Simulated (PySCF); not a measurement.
C₆H₁₂N₂Si₂

```csv
atom,x (Å),y (Å),z (Å)
C,3.1668,-0.1837,0.6036
C,3.2903,0.5423,-0.6108
C,2.0172,0.7026,-1.1158
N,1.1318,0.0970,-0.2639
C,-0.3073,0.1001,-0.4226
C,-1.0460,1.0693,0.5176
Si,-2.8944,0.6792,0.4107
N,-2.7808,-1.0230,0.0330
Si,-1.1693,-1.6049,-0.2814
C,1.8245,-0.4412,0.7894
H,3.9714,-0.4922,1.2684
H,4.2088,0.9040,-1.0691
H,1.6650,1.1978,-2.0189
H,-0.4995,0.4119,-1.4636
H,-0.7251,0.8883,1.5580
H,-0.8018,2.1191,0.2874
H,-3.6163,0.9485,1.6930
H,-3.5840,1.4696,-0.6599
H,-3.5909,-1.6324,0.0169
H,-0.6065,-2.4409,0.8251
H,-1.0601,-2.3918,-1.5473
H,1.3087,-0.9669,1.5901
```

Geometry: PBE0-D3(BJ)/def2-SVP.

These are results of PySCF 2.14.0, PBE0/pcSseg-1, SCF density, gas phase, non-relativistic, not measurements.

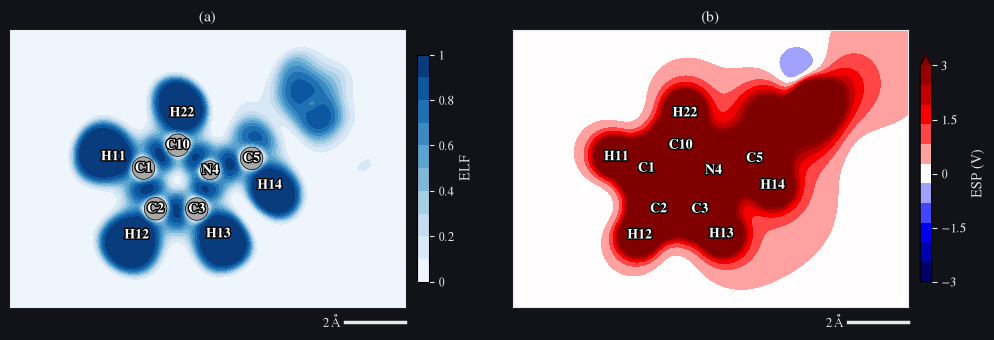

Figure 1. (a) electron localisation function; (b) electrostatic potential on the plane of atoms N4, C10 and H22. Grey discs cover the atomic cores in the ELF map.

Q: Describe what can be read from this map.

A: Atoms in the plane: C, N and H.
C–N (1.37 Å): the ELF peaks at about 0.90 between the atoms: localised, covalent bonding.
C–C (1.38 Å): the ELF peaks at about 0.95 between the atoms: a covalent bond.
C–C (1.42 Å): the ELF peaks at about 0.95 between the atoms; a covalent bond.
C–N (1.45 Å): the ELF peaks at about 0.95 between the atoms (a shared electron pair).
In this plane, outside the dense part of the molecule, the potential is most negative (−0.7 V) near N8, which lies off the plane.

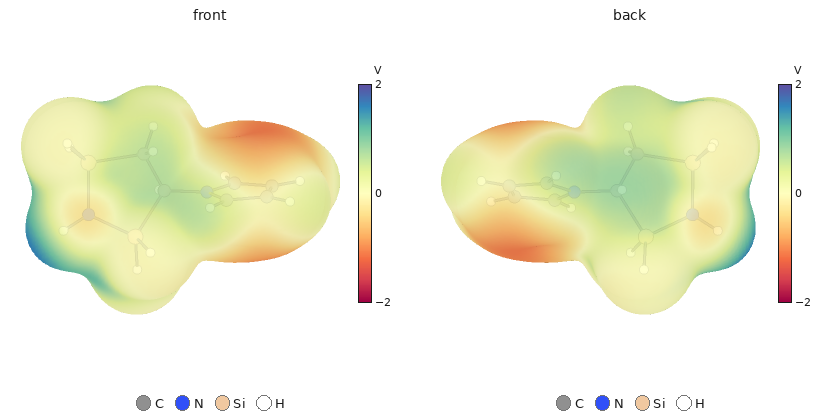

Figure 2. The molecular electrostatic potential painted on the density surface at 0.001 e/bohr³, seen from the front and from behind; red is negative and blue positive.

Q: Where is the surface potential most negative and most positive?

A: The most negative region (about −1.1 V) lies over the π face of C1 and C2, the most positive (about +1.6 V) over H19.

Timing: the PBE0/pcSseg-1 NMR shielding run behind this (22 atoms in its input) took 2.1 min (wall time) on one thread of Arm Neoverse N1, with a peak memory of 1.3 GiB. The host was shared, so the time is rough.
